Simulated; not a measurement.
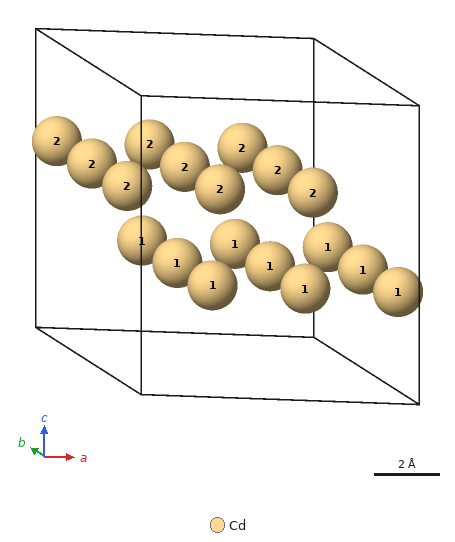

Fig. 1: The structure (spheres-only view of the 3 × 3 repeat of the cell, with the vacuum cut short, seen slightly off an axis; atoms are numbered from 1 in the order of the input). An atom can appear more than once, as a periodic image.

Cd: single-point calculation

- system: Cd (slab, 2 atoms in the cell)
- method: DFT, LDA, plane waves, PAW, spin-polarised

Figures and captions count atoms from 1; the log counts them from 0 in places.

**Input**
```yaml
crystal:
  lattice:
    - [2.9258525262, 0.0, 0.0]
    - [-1.4629262631, 2.5338626154, 0.0]
    - [0.0, 0.0, 18.6812]
  atoms:
    - { symbol: Cd, position: [0.8333333333, 0.1666666667, 0.4288660676], spin: 0.2 }
    - { symbol: Cd, position: [0.1666666667, 0.8333333333, 0.5711339324], spin: 0.2 }
  periodic: [true, true, false]
kpoints:
  mp_grid: { grid: [13, 13, 1] }
scf:
  occupations: { method: fermi_dirac, width: 0.08 }
  initial_density: { chi_scale: 0.1 }
hamiltonian:
  xc: lda
  pseudopotentials: { kind: paw }
output:
  forces: true
  stress: true
  eigenvalues: true
  write_density: true
  write_potential: true
  elf: true
  volumetric_format: npy
magnetization:
  spin_polarized: true
```

Machine: 1 thread of Arm Neoverse V1, 24 GiB of memory available, shared host.

Launched with:
```bash
dft run input.yaml --threads 1 --pin off --max-ram 3584MiB --backend cpu --events-out ev --progress --plain --runs-dir out
```

**What the program printed**
```
Warning: crystal.periodic: the lattice vector that does not repeat stood 0.000° off the slab's normal, 18.681 Å along it as the deck builds it. The run solves the slab on a vector along the normal, 29.115 Å long, with every atom where it was (on the deck's vector they left 16.02 Å outside them, and the widest stretch free of ions among them is 2.66 Å). A fractional position that the run reports is one of the run's cell, which starts as this one, and not of the deck's: it goes into a deck with that cell's vectors. The slab on that cell runs as it stands in a deck that lists each atom with its symbol and moment, types crystal.periodic and leaves out crystal.checkpoint, crystal.saddle_side, crystal.structure_sha256, crystal.space_group, crystal.setting, crystal.reduce_to_primitive, crystal.supercell, crystal.defects and each atom's wyckoff. Where those keys changed the vectors of the plane, lay the indices of each lattice_plane and lattice_line anew on these rows. Along the normal they count this vector already. An outside_sphere can name other atoms there (type this run's as sites). In the order of the run's atom list the slab is: crystal.lattice: [[2.9258525262, 0.0, 0.0], [-1.4629262631, 2.5338626154, 0.0], [0.0, -0.0, 29.11546887180352]]; position: [0.8333333333, 0.16666666670000002, 0.27517100333589256]; position: [0.16666666670000013, 0.8333333333000003, 0.3664535599591041];
crystal.periodic: the lattice vector that does not repeat stood 0.000° off the slab's normal, 18.681 Å along it as the deck builds it. The run solves the slab on a vector along the normal, 29.115 Å long, with every atom where it was (on the deck's vector they left 16.02 Å outside them, and the widest stretch free of ions among them is 2.66 Å). A fractional position that the run reports is one of the run's cell, which starts as this one, and not of the deck's: it goes into a deck with that cell's vectors. The slab on that cell runs as it stands in a deck that lists each atom with its symbol and moment, types crystal.periodic and leaves out crystal.checkpoint, crystal.saddle_side, crystal.structure_sha256, crystal.space_group, crystal.setting, crystal.reduce_to_primitive, crystal.supercell, crystal.defects and each atom's wyckoff. Where those keys changed the vectors of the plane, lay the indices of each lattice_plane and lattice_line anew on these rows. Along the normal they count this vector already. An outside_sphere can name other atoms there (type this run's as sites). In the order of the run's atom list the slab is: crystal.lattice: [[2.9258525262, 0.0, 0.0], [-1.4629262631, 2.5338626154, 0.0], [0.0, -0.0, 29.11546887180352]]; position: [0.8333333333, 0.16666666670000002, 0.27517100333589256]; position: [0.16666666670000013, 0.8333333333000003, 0.3664535599591041];
Engine: dft, aarch64-unknown-linux-gnu
Pseudopotentials: kind: paw
Pseudopotential: Cd, paw, valence charge 20, recommended cutoff 420 eV (normal), Cd.paw
Functional definition: SPW92
  exchange = slater_x
  correlation = pw_c
Crystal: 2 atoms, lattice volume = 215.854 Å³
Basis set: ecut = 420 eV, 4153 PW (Γ)
Bands: 25, of which v1, the nominal top of the filled ones, is band 20 counted from 1 (19 counted from 0)
Symmetry: 12 space group operations
Space group: P-3m1 (ITA 164), of the structure as read, at distance tolerance 6.0e-5 Å
Magnetic group: BNS 164.85 (UNI 1315), of the structure as read, at distance tolerance 6.0e-5 Å
k-points: 21 of 169
Non-local potential: Cd, projectors of the file, l = 0: 3, l = 1: 2, l = 2: 2, l = 3: 1
PAW form: soft (Blöchl's): semilocal exchange-correlation on the pseudo side does not see the compensation charge
PAW frozen core: Cd, regenerated for the run's functional, and the local potential with it (the file was generated under x = pbe(κ = 0.804, μ = 0.2195149727645171), c = pbe(β = 0.06672455060314922))
PAW one-centre angular grid: Cd, 590 points (default); XC on 64 Gauss nodes
Initial density: superposition of atomic densities (chi_scale 0.1, normalization cell)
Starting moments: Σ|m| = 0.4 μB on 2 of 2 sites
Initial wavefunctions: pseudopotential atomic-orbital guess
Functional: x = slater, c = lda
iter 1 solved again at ethr=1.68e-3 eV; its pass at ethr=3.10e-3 eV (dr2=6.72e-1 eV) is discarded
SCF iter   1: F=—  HF=-16235.559036 eV  |F-HF|=—  |Δ(HF+E_count)|=         —  Δρ=1.36e-2 (↑1.36e-2 ↓4.46e-3)  dr2=6.89e-1  dr2_m=6.60e-2  M=0.030 μB ∫|m|=0.030 μB  β_m=0.30  ethr=1.68e-3  ⟨swp⟩=1.2  Hψ=9107  notcnv=0
preconditioner: auto → LDOS  [metal: Δε(μ)=0.014 eV  Ē_g=11.939 eV  σ=0.080 eV  W_gap=0.04  n_scr=18 (ndim 8)  ℏωp=12.4 eV  f_vac=0.765  D(μ)=1.22/eV (n_scr^D=8)]
spin=Collinear: LDOS preconditioning applied to the charge; magnetization (m = ρ↑ − ρ↓) channel mixes plain (no charge-response kernel on spin).
SCF iter   2: F=—  HF=-16235.380625 eV  |F-HF|=—  |Δ(HF+E_count)|=   1.78e-1  Δρ=6.84e-3 (↑6.84e-3 ↓3.79e-3)  dr2=1.41e-1  dr2_m=3.38e-2  M=0.021 μB ∫|m|=0.021 μB  β_m=0.30  ethr=1.68e-3  ⟨swp⟩=3.0  Hψ=1929  notcnv=0
SCF iter   3: F=—  HF=-16235.338158 eV  |F-HF|=—  |Δ(HF+E_count)|=   4.25e-2  Δρ=3.63e-3 (↑3.63e-3 ↓3.57e-3)  dr2=2.68e-2  dr2_m=1.82e-2  M=0.016 μB ∫|m|=0.016 μB  β_m=0.30  ethr=3.52e-4  ⟨swp⟩=2.4  Hψ=2130  notcnv=0  defer=5
SCF iter   4: F=—  HF=-16235.338163 eV  |F-HF|=—  |Δ(HF+E_count)|=   4.49e-6  Δρ=3.14e-3 (↑1.36e-3 ↓3.14e-3)  dr2=8.66e-3  dr2_m=9.01e-3  M=0.012 μB ∫|m|=0.012 μB  β_m=0.30  ethr=6.69e-5  ⟨swp⟩=3.2  Hψ=2173  notcnv=0  defer=5
SCF iter   5: F=—  HF=-16235.337289 eV  |F-HF|=—  |Δ(HF+E_count)|=   8.73e-4  Δρ=1.73e-3 (↑1.73e-3 ↓1.38e-3)  dr2=4.12e-4  dr2_m=4.61e-3  M=0.009 μB ∫|m|=0.009 μB  β_m=0.30  ethr=2.16e-5  ⟨swp⟩=3.0  Hψ=2259  notcnv=0  defer=6
SCF iter   6: F=—  HF=-16235.337875 eV  |F-HF|=—  |Δ(HF+E_count)|=   5.86e-4  Δρ=1.12e-3 (↑1.07e-3 ↓1.12e-3)  dr2=3.81e-5  dr2_m=2.37e-3  M=0.007 μB ∫|m|=0.007 μB  β_m=0.30  ethr=1.03e-6  ⟨swp⟩=3.5  Hψ=2654  notcnv=0  defer=9
SCF iter   7: F=—  HF=-16235.338083 eV  |F-HF|=—  |Δ(HF+E_count)|=   2.08e-4  Δρ=7.96e-4 (↑7.96e-4 ↓7.74e-4)  dr2=7.26e-6  dr2_m=1.22e-3  M=0.005 μB ∫|m|=0.005 μB  β_m=0.30  ethr=9.52e-8  ⟨swp⟩=2.7  Hψ=1926  notcnv=0  defer=9
Mixer restart at iter 7: flushing history
spin-set hold released at iteration 7 (site moments contracting): the magnetisation degrees of freedom join the quasi-Newton model from the next iteration; the mixer history was flushed
SCF iter   8: F=—  HF=-16235.338191 eV  |F-HF|=—  |Δ(HF+E_count)|=   1.08e-4  Δρ=5.65e-4 (↑5.65e-4 ↓5.59e-4)  dr2=3.10e-6  dr2_m=6.24e-4  M=0.004 μB ∫|m|=0.004 μB  β_m=0.65  ethr=1.81e-8  ⟨swp⟩=2.6  Hψ=1827  notcnv=0  defer=9
SCF iter   9: F=—  HF=-16235.338310 eV  |F-HF|=—  |Δ(HF+E_count)|=   1.18e-4  Δρ=1.61e-5 (↑1.61e-5 ↓1.00e-5)  dr2=8.61e-7  dr2_m=1.15e-7  M=0.000 μB ∫|m|=0.000 μB  β_m=0.58  ethr=7.75e-9  ⟨swp⟩=3.0  Hψ=2232  notcnv=0  defer=9
SCF iter  10: F=—  HF=-16235.338310 eV  |F-HF|=—  |Δ(HF+E_count)|=   9.86e-9  Δρ=5.21e-6 (↑4.46e-6 ↓5.21e-6)  dr2=8.56e-8  dr2_m=2.74e-8  M=0.000 μB ∫|m|=0.000 μB  β_m=0.57  ethr=2.50e-10  ⟨swp⟩=17.2  Hψ=11535  notcnv=0
SCF iter  11: F=—  HF=-16235.338310 eV  |F-HF|=—  |Δ(HF+E_count)|=   5.03e-8  Δρ=2.48e-6 (↑2.12e-6 ↓2.48e-6)  dr2=1.69e-8  dr2_m=9.51e-9  M=0.000 μB ∫|m|=0.000 μB  β_m=0.78  ethr=2.14e-10  ⟨swp⟩=11.7  Hψ=7665  notcnv=0
SCF iter  12: F=—  HF=-16235.338310 eV  |F-HF|=—  |Δ(HF+E_count)|=   3.33e-8  Δρ=9.27e-7 (↑7.58e-7 ↓9.27e-7)  dr2=3.86e-9  dr2_m=1.16e-9  M=0.000 μB ∫|m|=0.000 μB  β_m=0.80  ethr=4.23e-11  ⟨swp⟩=11.4  Hψ=7013  notcnv=0
SCF iter  13: F=-16235.338310 eV  HF=-16235.338310 eV  |F-HF|=1.02e-10  |Δ(HF+E_count)|=   5.31e-9  Δρ=1.91e-7 (↑1.79e-7 ↓1.91e-7)  dr2=2.52e-10  dr2_m=3.03e-11  M=0.000 μB ∫|m|=0.000 μB  ethr=9.64e-12  ⟨swp⟩=10.8  Hψ=6778  notcnv=0
SCF 1 converged in 13 iterations: F = -16235.338310 eV  dr2 = 2.52e-10
  greatest PAW one-centre occupation: 1.000 electrons in one spin orbital (limit 2), on the Cd atom at site 1 (counted from 0), in its partial waves of l = 0
```

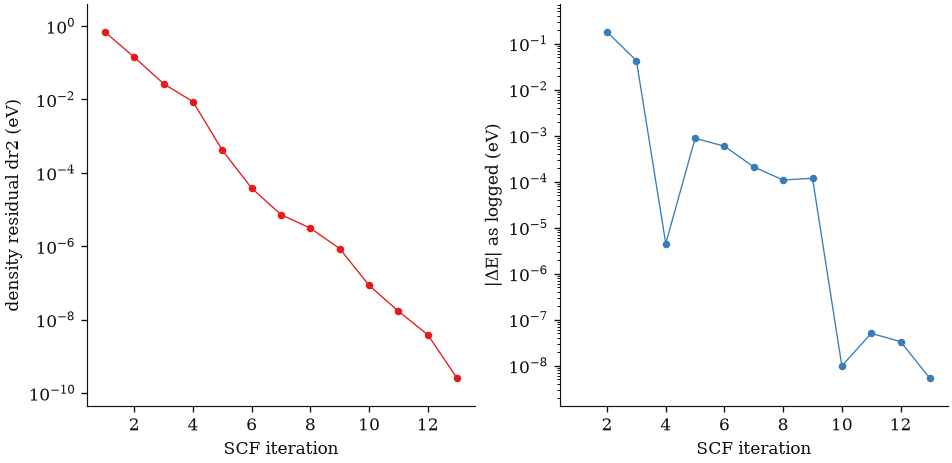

Fig. 2: Convergence of the self-consistent field: density residual dr2 and size of the energy change against the SCF iteration. The residual falls at every step.

```
WARN: the starting moments were not kept: the SCF closed with an absolute magnetisation of 1.0e-5 μB, where they sum to 0.4 μB in size (2 sites). That is at most 0.1 of that sum. Measured as dr2_m measures the in/out step, that magnetisation stands 5.7e-12 eV from none, at or under the dr2_threshold of 1.0e-7 eV: it is no larger than a step whose dr2_m would equal this threshold. The system may hold no moment; this SCF shows only that its start led to no more than that. To try another start: raise the starting moments (crystal.atoms[].spin, magnetization.per_species, magnetization.initial_magnetization, or on a non-collinear deck that types none of these the spinor_matrix: blocks that start its atoms; where the total moment is fixed, keep their sum and leave initial_magnetization as it is; typed ones take the place of any that the run laid by itself, positive ones on a crystal's lanthanoids without a Hubbard term where scf.initial_density.shell_occupations: [] is typed) or, if the notice of its spin-set hold's release reads "site moments contracting" or "site moments show no strong build", lengthen the hold (scf.mixing.spin_hold: { on: { confirm: 4 } }). Each may lead to a state that holds a moment. A second SCF, from the converged charge density, with the starting moments and any scf.initial_density.shell_occupations laid on it anew, would have followed, and was not run: the deck does not ask for one (magnetization.retry_lost_moments is false, the default). To let it run, set magnetization.retry_lost_moments: true and run the deck again, where that key's refused combinations let it; where memory then withholds it, that run's warning says so.
SCF converged after 13 iterations
Magnetization: 0.0000 μB (20.0000 up, 20.0000 down)
Absolute magnetization: 0.0000 μB (∫|ρ↑−ρ↓|, with the PAW one-centre terms)
Spin contamination: 0.0000 ħ² per cell (⟨S²⟩ above its minimum at these occupations)
Per-site moments (μB) at R_I (Å): [(1.387728547982026e-6, 1.2069141670536716), (1.3877285479766251e-6, 1.2069141670536716)]
Free energy (F): -16235.338310 eV
Harris-Foulkes:  -16235.338310 eV  (|F-HF|=1.02e-10)
Internal energy: -16235.314725 eV  (E = F + TS)
E sigma→0 (E₀):  -16235.326517 eV
Entropy (-TS):   -0.023585 eV (-11.792 meV/atom)
Fermi energy:    -4.358263 eV
--- Per-component energies (eV) ---
  E_band       = -1541.657031
  E_kinetic    = 1010.314891
  E_local      = -116631.057820  (includes V_loc(G=0)·N_el)
  E_nonlocal   = 78.610477
  E_hartree    = 57761.242791
  E_xc         = -351.523086
  E_vxc        = -443.407680  (∫ρ·V_xc dr)
  E_paw        = -7892.046826  (= ΣΔE_a)
  E_vpaw       = -1078.601238  (= ΣTr[D̂ρ^β])
  E_aug_tail   = 0.000021  (compensation charges beyond the density's cutoff)
  E_ewald      = 49787.611690
  E_core_change = 1.533138  (= ΣΔE_core)
  E_smearing   = -0.023585  (= −TS)
  E_closure    = 0.000000  (closes the sum)
  Σ components = -16235.338310   (vs F -16235.338310, Δ=0.00e0)
--- Forces (eV/Å), atoms counted from 1 ---
  atom   1  Cd     0.00000000     0.00000000    -0.00274010
  atom   2  Cd     0.00000000    -0.00000000     0.00274010
  max |Σ_I F_I| component: 9.25e-18 eV/Å
--- 2D stress c σ (N/m, compression-positive) ---
       -2.681440      -0.000000       0.000000
        0.000000      -2.681440       0.000000
        0.000000       0.000000       0.000000
  P = ½ c Tr σ = -2.6814 N/m
--- Band table (eV; the first three rows and the last of 42) ---
  k-point 0 ↑: bands = ["-107.0792", "-107.0780", "-68.2219", "-68.2038", "-68.1694", "-68.1694", "-68.1673", "-68.1673", "-14.1639", "-13.9714", "-13.4603", "-13.4603", "-13.4261", "-13.4261", "-12.8075", "-12.8075", "-12.6230", "-12.6230", "-12.6010", "-9.4899", "-5.7369", "-1.5861 (-1.5862°)", "-0.3095 (-0.3245°)", "0.2977", "0.8230"]
  k-point 1 ↑: bands = ["-107.0789", "-107.0777", "-68.2213", "-68.2037", "-68.1732", "-68.1711", "-68.1705", "-68.1682", "-14.0930", "-13.8944", "-13.4872", "-13.4503", "-13.4002", "-13.3680", "-12.8751", "-12.8238", "-12.8028", "-12.6259", "-12.3597", "-9.3698", "-5.5313", "-1.4566 (-1.4566°)", "-0.1692 (-0.1843°)", "0.4364", "0.9619"]
  k-point 2 ↑: bands = ["-107.0780", "-107.0769", "-68.2196", "-68.2034", "-68.1836", "-68.1816", "-68.1733", "-68.1709", "-13.9516", "-13.7604", "-13.5454", "-13.4550", "-13.2310", "-13.2061", "-13.0746", "-12.9331", "-12.8636", "-12.6358", "-11.9324", "-9.0012", "-4.9435", "-1.0682 (-1.0682°)", "0.2510 (0.2357°)", "0.8516", "1.3781"]
  k-point 20 ↓: bands = ["-107.0726", "-107.0724", "-68.2214", "-68.2200", "-68.2124", "-68.2098", "-68.2038", "-68.2023", "-13.6818", "-13.5830", "-13.5479", "-13.3360", "-13.3221", "-13.1498", "-13.1056", "-12.9877", "-12.7469", "-12.6395", "-4.6009", "-2.7913", "-2.3515", "-2.2117", "-0.3557", "-0.1063", "1.8806"]
  ° read free of the cell's end (the report's vacuum.weakly_bound_levels)
```

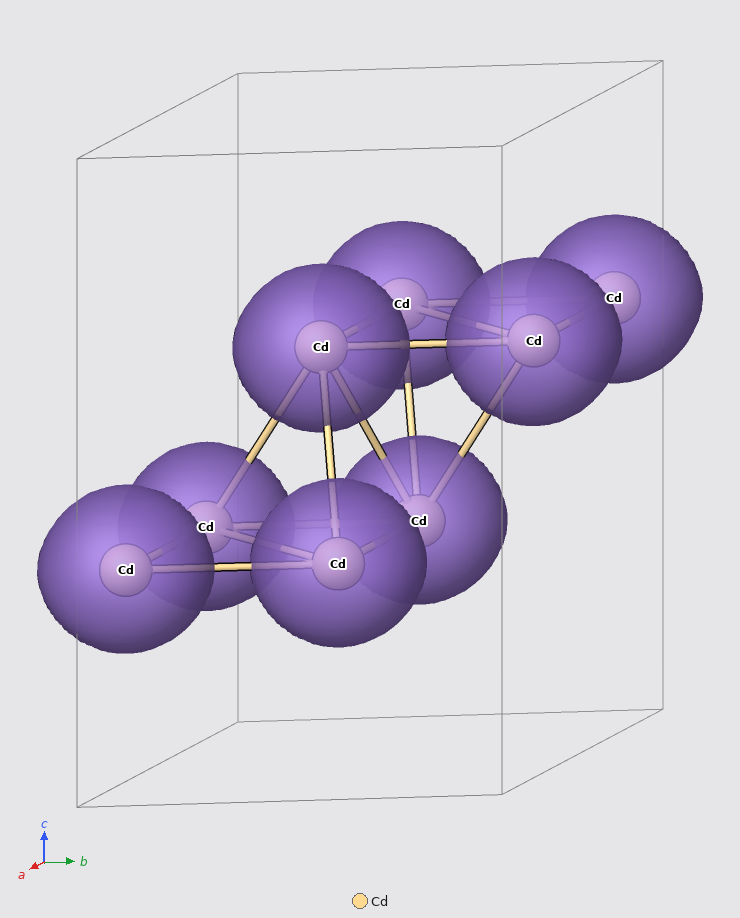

Fig. 3: Isosurface of the valence pseudo-density at 0.3 e/Å³ (purple), seen slightly off an axis. Sticks mark near contacts. At this value the density breaks into separate islands; it holds about 90 % of the electrons treated as valence (semicore included). It is pinched off along the Cd–Cd (2.93 Å) and Cd–Cd (3.15 Å) contacts. On the grid the lowest density along these lines, outside the cores, is 0.22 e/Å³ (Cd–Cd, 2.93 Å) and 0.15 e/Å³ (Cd–Cd, 3.15 Å). The fields are those of the smooth PAW valence density.

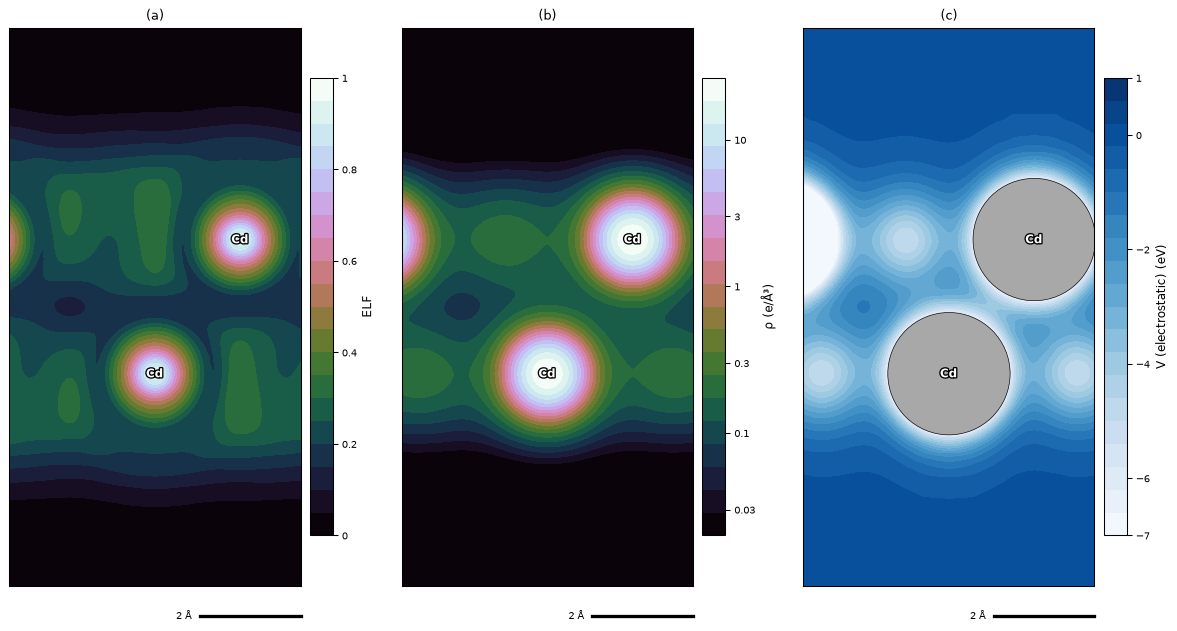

Fig. 4: (a) ELF; (b) valence charge density (pseudo); (c) electrostatic potential (local pseudopotential plus Hartree) felt by an electron on the (110) plane of the calculation cell, a cut from vacuum to vacuum. Grey discs, where drawn, cover atomic cores. The section cuts through Cd sites. Cd–Cd (3.15 Å): the density is about 0.15 e/Å³ at the midpoint; the ELF is about 0.15 at the midpoint (no shared electron pair). The density dies away to nearly zero in the vacuum. The strong features right at Cd lie inside the PAW spheres (semicore, d or f shells) and say nothing about bonding.

**Key numbers**

```tsv
quantity	value
outcome	converged
electrons treated	40
free energy	−16235.3383 eV
Fermi energy	−4.358 eV
net moment of the cell	0.00 μB
integrated absolute moment	0.00 μB
largest force (length of the vector)	0.003 eV/Å
wall time	27 s
peak memory	0.48 GiB
```

**Notes**

Settings chosen away from the usual ones: magnetization = {"spin_polarized": true}, scf.initial_density.chi_scale = 0.1. Notes on the run: some starting moments were not kept.
